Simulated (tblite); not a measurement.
**Run report: AlGeNH₄O₃, geometry relaxation**

AlGeNH₄O₃, computed with GFN2-xTB geometry optimisation, gas phase (tblite 0.8.0).

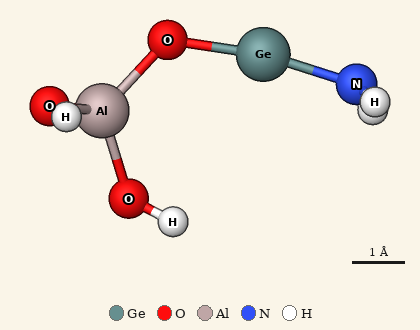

*The structure as given in the input (ball-and-stick view, seen at a tilt). Sticks mark near contacts.*

**The input**
```
{"job": {"kind": "relax", "xc": "GFN2-xTB", "basis": "xTB"}, "charge": 0, "multiplicity": 1}
Ge     0.607587    -0.626060    -0.479815
O      2.116044     0.098947     0.349333
Al     2.041925     1.450032     1.659084
O      2.554191     0.975245     3.370593
O      0.618328     2.641362     1.504082
N     -1.068254    -1.114167    -1.216868
H      2.028635     0.426509     3.987369
H     -0.333424     2.394833     1.385237
H     -1.708582    -1.589961    -0.569151
H     -1.480395    -0.457413    -1.872668
```

The first line tells a small driver script what to run in tblite; the rest is the geometry in Å.

Launched with:
```bash
OMP_NUM_THREADS=1 python <driver script> task.json out
```

**The program's output**
```
step      E/eV     max force
  0    -551.92240    3.610
  1    -552.43111    3.132
  2    -553.42159    1.442
  3    -553.60327    2.411
  4    -553.70030    1.162
  5    -553.81372    0.928
  6    -553.96268    1.194
  7    -554.06290    1.280
  8    -554.16769    0.983
  9    -554.27281    1.117
 10    -554.40480    1.381
 11    -554.54949    1.817
 12    -554.68170    1.188
 13    -554.74943    0.993
 14    -554.79137    0.816
 15    -554.81955    0.805
 16    -554.84842    0.802
 17    -554.86636    0.315
 18    -554.87378    0.405
 19    -554.89641    0.602
 20    -554.92304    0.621
 21    -554.93860    0.406
 22    -554.94333    0.332
 23    -554.94606    0.209
 24    -554.94870    0.220
 25    -554.95691    0.450
 26    -554.96209    0.287
 27    -554.96862    0.193
 28    -554.97233    0.213
 29    -554.97915    0.194
 30    -554.98528    0.215
 31    -554.99026    0.177
 32    -554.99238    0.499
 33    -554.98973    0.720
 34    -555.00007    0.150
 35    -555.00272    0.135
 36    -555.01154    0.306
 37    -555.01510    0.285
 38    -555.04219    0.427
 39    -555.06823    0.469
 40    -555.06384    1.090
 41    -555.10956    0.514
 42    -555.14062    0.430
 43    -555.17598    0.966
 44    -555.21065    0.343
 45    -555.22682    0.493
 46    -555.23113    0.323
 47    -555.23365    0.267
 48    -555.23597    0.226
 49    -555.23956    0.169
 50    -555.24545    0.236
 51    -555.25288    0.368
 52    -555.26107    0.471
 53    -555.26893    0.247
 54    -555.27191    0.303
 55    -555.27608    0.164
 56    -555.27915    0.216
 57    -555.28287    0.136
 58    -555.28630    0.160
 59    -555.29102    0.136
 60    -555.29475    0.214
 61    -555.29877    0.346
 62    -555.30514    0.227
 63    -555.31207    0.269
 64    -555.31552    0.232
 65    -555.31487    0.296
 66    -555.31735    0.092
 67    -555.31790    0.098
 68    -555.32044    0.131
 69    -555.32246    0.151
 70    -555.32381    0.091
 71    -555.32438    0.083
 72    -555.32471    0.070
 73    -555.32506    0.053
 74    -555.32549    0.047
 75    -555.32587    0.057
 76    -555.32609    0.064
 77    -555.32628    0.062
 78    -555.32655    0.043
 79    -555.32678    0.035
 80    -555.32686    0.016
 81    -555.32688    0.013
 82    -555.32689    0.014
 83    -555.32690    0.015
 84    -555.32694    0.019
 85    -555.32702    0.029
 86    -555.32719    0.041
 87    -555.32743    0.043
 88    -555.32765    0.029
 89    -555.32774    0.014
 90    -555.32776    0.015
 91    -555.32779    0.014
 92    -555.32784    0.021
 93    -555.32794    0.032
 94    -555.32813    0.044
 95    -555.32844    0.053
 96    -555.32883    0.055
 97    -555.32923    0.040
 98    -555.32947    0.026
 99    -555.32957    0.026
100    -555.32965    0.027
101    -555.32975    0.026
102    -555.32988    0.036
103    -555.33007    0.074
104    -555.33045    0.068
105    -555.33117    0.119
106    -555.33181    0.236
107    -555.33166    0.288
108    -555.33352    0.146
109    -555.33434    0.187
110    -555.33401    0.239
111    -555.33503    0.059
112    -555.33527    0.068
113    -555.33540    0.045
114    -555.33552    0.063
115    -555.33563    0.036
116    -555.33576    0.032
117    -555.33592    0.044
118    -555.33604    0.047
119    -555.33615    0.043
120    -555.33628    0.034
121    -555.33637    0.039
122    -555.33647    0.035
123    -555.33653    0.023
124    -555.33656    0.018
125    -555.33659    0.018
126    -555.33665    0.019
127    -555.33672    0.026
128    -555.33680    0.033
129    -555.33688    0.038
130    -555.33695    0.034
131    -555.33703    0.025
132    -555.33712    0.039
133    -555.33720    0.048
134    -555.33733    0.048
135    -555.33746    0.030
136    -555.33755    0.026
137    -555.33763    0.026
138    -555.33768    0.024
139    -555.33773    0.027
140    -555.33779    0.017
141    -555.33786    0.020
142    -555.33789    0.019
143    -555.33794    0.018
144    -555.33800    0.019
145    -555.33805    0.031
146    -555.33809    0.030
147    -555.33813    0.026
148    -555.33815    0.022
149    -555.33818    0.012
150    -555.33819    0.006
```

**Trajectory as extended XYZ (Å, eV, eV/Å), 11 of the 26 frames kept, from step=0 to step=150**
```
10
Properties=species:S:1:pos:R:3:forces:R:3 step=0 energy=-551.92240
Ge    0.6076   -0.6261   -0.4798    1.8820  -1.1290  -0.3400
O     2.1160    0.0989    0.3493   -0.6120   2.8980   2.0650
Al    2.0419    1.4500    1.6591   -1.4170  -1.4490   0.9510
O     2.5542    0.9752    3.3706   -1.1900   0.1780  -1.6580
O     0.6183    2.6414    1.5041    0.5900  -1.9100  -0.0550
N    -1.0683   -1.1142   -1.2169   -0.7060   0.3740   0.5540
H     2.0286    0.4265    3.9874    0.7370   0.7350  -0.8330
H    -0.3334    2.3948    1.3852    1.6420   0.4490   0.1130
H    -1.7086   -1.5900   -0.5692   -0.2310   0.4090  -0.9570
H    -1.4804   -0.4574   -1.8727   -0.6960  -0.5550   0.1600
10
Properties=species:S:1:pos:R:3:forces:R:3 step=12 energy=-554.68170
Ge    0.9219   -1.0995   -0.8573    0.3960   0.7530   0.6710
O     1.4871    0.1650    0.4246   -0.2540  -0.9170  -0.7110
Al    1.6288    1.2082    1.7245   -0.7680   0.5110   0.1800
O     2.4293    0.9550    3.1546    0.0050  -0.3240   0.1150
O     0.6516    2.5962    1.6935   -0.3330  -0.3500  -0.2120
N    -0.9337   -0.8149   -0.9350   -0.0480  -0.0510   0.0000
H     2.2832    0.5342    3.9971    0.1940   0.1870  -0.2950
H    -0.2144    2.6365    1.2752    0.6580   0.1070   0.1560
H    -1.5442   -1.5434   -0.5664    0.1060   0.2720  -0.1960
H    -1.3336   -0.4379   -1.7936    0.0440  -0.1890   0.2920
10
Properties=species:S:1:pos:R:3:forces:R:3 step=30 energy=-554.98528
Ge    0.9937   -0.9869   -0.8700    0.0770   0.0070  -0.1280
O     1.3687    0.0758    0.4680    0.0440  -0.0810   0.0520
Al    1.3880    1.1040    1.7930   -0.0980   0.0110   0.0120
O     2.2851    0.6157    3.0877   -0.0190   0.0150  -0.0270
O     0.4893    2.5008    1.7421    0.1200   0.0610   0.1670
N    -0.8759   -0.7543   -0.9124   -0.1530  -0.0220  -0.0540
H     2.5926    0.7243    3.9760   -0.0420   0.0450  -0.0610
H    -0.1083    2.9244    1.1425   -0.0060  -0.0280  -0.0210
H    -1.4556   -1.4780   -0.5064    0.0160   0.0160   0.1290
H    -1.3015   -0.5263   -1.8034    0.0610  -0.0230  -0.0700
10
Properties=species:S:1:pos:R:3:forces:R:3 step=48 energy=-555.23597
Ge    0.9743   -0.5751   -1.1623   -0.0080  -0.0600   0.0040
O     1.1451   -0.0159    0.5158    0.0550  -0.0110  -0.0790
Al    1.3251    0.9295    1.8787   -0.0860   0.0270  -0.0450
O     2.1994    0.4336    3.2055   -0.0220  -0.0210  -0.2240
O     0.6432    2.4503    1.8946    0.0660  -0.0160   0.1260
N    -0.8174   -0.9083   -1.1330    0.0510  -0.0260   0.0400
H     2.5423    1.0487    3.8377    0.0420   0.0050   0.2210
H     0.1125    2.9565    1.2986   -0.0640   0.0780  -0.0420
H    -1.3751   -0.9347   -0.2912   -0.0330   0.0720  -0.0030
H    -1.3734   -1.1853   -1.9274   -0.0030  -0.0490   0.0030
10
Properties=species:S:1:pos:R:3:forces:R:3 step=60 energy=-555.29475
Ge    0.9994   -0.7525   -1.1387    0.0430  -0.0210   0.0480
O     1.2285    0.0632    0.4279   -0.0560   0.0560   0.0360
Al    1.3627    1.0183    1.7998    0.0950   0.0090  -0.0010
O     2.3037    0.5386    3.0815   -0.1140  -0.1180  -0.1370
O     0.6169    2.5043    1.9018   -0.1230   0.0140  -0.0460
N    -0.8132   -0.9714   -1.1012    0.0760   0.0140  -0.0810
H     2.4421    0.8388    3.9690    0.0270   0.0220  -0.0220
H     0.0153    3.0126    1.3732    0.0600  -0.0120   0.0390
H    -1.4121   -0.7194   -0.3305   -0.0650   0.0420   0.0770
H    -1.3671   -1.3331   -1.8657    0.0580  -0.0060   0.0870
10
Properties=species:S:1:pos:R:3:forces:R:3 step=72 energy=-555.32471
Ge    1.0463   -0.8612   -1.0604    0.0020  -0.0010  -0.0200
O     1.2230    0.1558    0.3744    0.0000   0.0200   0.0070
Al    1.3214    1.0683    1.7690   -0.0190   0.0110   0.0030
O     2.2350    0.4621    3.0095   -0.0130  -0.0110  -0.0040
O     0.5342    2.5252    1.9325    0.0270   0.0180  -0.0180
N    -0.7735   -0.9493   -1.0705   -0.0390  -0.0280   0.0120
H     2.4797    0.7204    3.8869    0.0030   0.0030   0.0110
H     0.0084    3.0975    1.3905   -0.0040  -0.0180   0.0240
H    -1.3824   -0.5604   -0.3620    0.0480  -0.0110  -0.0500
H    -1.3160   -1.4592   -1.7526   -0.0050   0.0160   0.0350
10
Properties=species:S:1:pos:R:3:forces:R:3 step=90 energy=-555.32776
Ge    1.0562   -0.8582   -1.0794   -0.0020   0.0100  -0.0020
O     1.2125    0.1918    0.3382   -0.0010   0.0080  -0.0060
Al    1.3131    1.0825    1.7464    0.0000   0.0000   0.0020
O     2.1947    0.4329    2.9898    0.0000  -0.0060  -0.0050
O     0.5707    2.5568    1.9387    0.0050   0.0010   0.0090
N    -0.7603   -0.9881   -1.0639   -0.0030   0.0030   0.0080
H     2.4377    0.6924    3.8675   -0.0010  -0.0030   0.0090
H     0.0235    3.1594    1.4556    0.0000   0.0000  -0.0150
H    -1.3456   -0.5607   -0.3596   -0.0070  -0.0060  -0.0050
H    -1.3264   -1.5093   -1.7162    0.0060  -0.0060   0.0030
10
Properties=species:S:1:pos:R:3:forces:R:3 step=108 energy=-555.33352
Ge    0.9846   -0.5552   -1.2550   -0.0130  -0.0260  -0.0320
O     1.1381    0.4114    0.2187    0.0140   0.0290   0.0550
Al    1.2844    1.1575    1.7061   -0.0150   0.0240   0.0260
O     1.9960    0.2991    2.9354   -0.0300   0.0030  -0.1430
O     0.7434    2.7058    1.9922    0.0370  -0.1230   0.0260
N    -0.7357   -1.1004   -1.0113    0.0970  -0.0210  -0.0950
H     2.2221    0.4917    3.8329    0.0230   0.0040   0.1050
H     0.2818    3.3841    1.5234   -0.0310   0.0810  -0.0510
H    -1.2930   -0.8738   -0.2038   -0.0740   0.0280   0.1210
H    -1.2456   -1.7207   -1.6214   -0.0080   0.0010  -0.0130
10
Properties=species:S:1:pos:R:3:forces:R:3 step=120 energy=-555.33628
Ge    0.9469   -0.4647   -1.2993    0.0030   0.0020  -0.0010
O     1.1114    0.4841    0.1863    0.0000   0.0280   0.0190
Al    1.2563    1.1983    1.6901    0.0070  -0.0110  -0.0070
O     1.9223    0.2770    2.8941   -0.0030  -0.0130  -0.0160
O     0.7689    2.7574    2.0005    0.0000  -0.0210  -0.0140
N    -0.7112   -1.1413   -0.9789    0.0130   0.0120   0.0120
H     2.1553    0.3642    3.8074   -0.0040   0.0080   0.0130
H     0.3756    3.4807    1.5332   -0.0040   0.0050  -0.0040
H    -1.2402   -0.9798   -0.1335    0.0050   0.0020   0.0130
H    -1.2093   -1.7767   -1.5827   -0.0170  -0.0120  -0.0160
10
Properties=species:S:1:pos:R:3:forces:R:3 step=132 energy=-555.33712
Ge    0.8963   -0.3781   -1.3503    0.0110   0.0140   0.0020
O     1.0877    0.5369    0.1551    0.0040  -0.0140   0.0000
Al    1.2446    1.2083    1.6765    0.0170  -0.0160   0.0090
O     1.8658    0.2464    2.8751   -0.0190   0.0030  -0.0330
O     0.8074    2.7771    2.0069    0.0100  -0.0090   0.0170
N    -0.6926   -1.1710   -0.9596   -0.0090   0.0030   0.0030
H     2.0800    0.3269    3.7940   -0.0020   0.0040   0.0020
H     0.4574    3.5300    1.5531   -0.0160   0.0120  -0.0140
H    -1.1669   -1.0776   -0.0727   -0.0030   0.0060   0.0150
H    -1.2037   -1.7996   -1.5608    0.0070  -0.0040  -0.0010
10
Properties=species:S:1:pos:R:3:forces:R:3 step=150 energy=-555.33819
Ge    0.7986   -0.2373   -1.4291   -0.0010   0.0010   0.0010
O     1.0544    0.6503    0.0814    0.0030  -0.0030   0.0000
Al    1.2183    1.2401    1.6350    0.0010   0.0020   0.0020
O     1.7313    0.1810    2.8017   -0.0030  -0.0010  -0.0050
O     0.8792    2.8196    2.0272    0.0010  -0.0030   0.0000
N    -0.6471   -1.2038   -0.9007    0.0010   0.0010   0.0020
H     1.9224    0.2091    3.7290    0.0010   0.0010   0.0020
H     0.5819    3.6055    1.5909   -0.0020   0.0020  -0.0010
H    -1.0161   -1.1855    0.0398    0.0010   0.0010  -0.0020
H    -1.1467   -1.8797   -1.4582   -0.0020  -0.0010   0.0000
```

**Key numbers**

```tsv
quantity	value
outcome	converged
total energy	−555.3382 eV
hardware	1 CPU thread, shared host
wall time	1.2 s
peak memory	0.17 GiB
```

Hardware: one thread of Arm Neoverse V1. The machine was shared with other jobs.
